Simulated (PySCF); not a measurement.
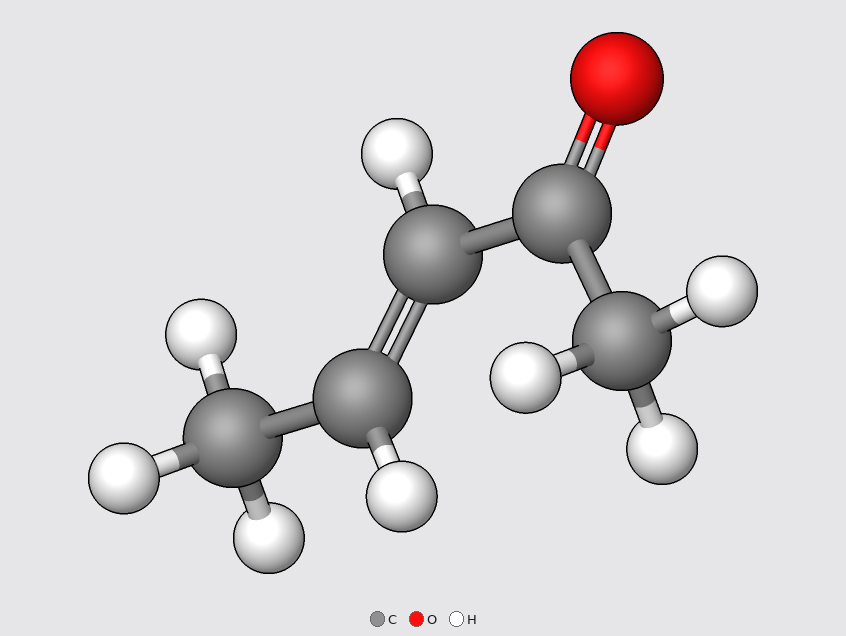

The picture comes from a calculation with PySCF.

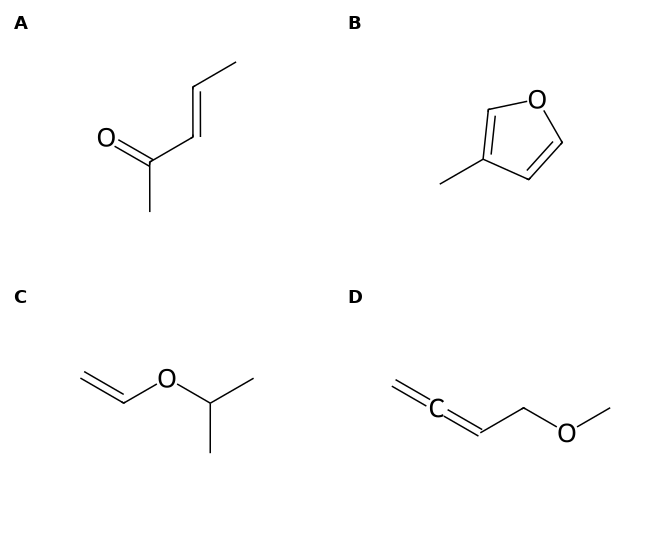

Which structural formula matches the 3D model?

A, `C/C=C/C(C)=O`.

Time and hardware: 4 timed runs behind this (inputs of 12 to 16 atoms) took 20 to 48 s of wall time each, on one thread of Arm Neoverse V1 or Arm Neoverse V2. The hosts were shared, so the times are rough.
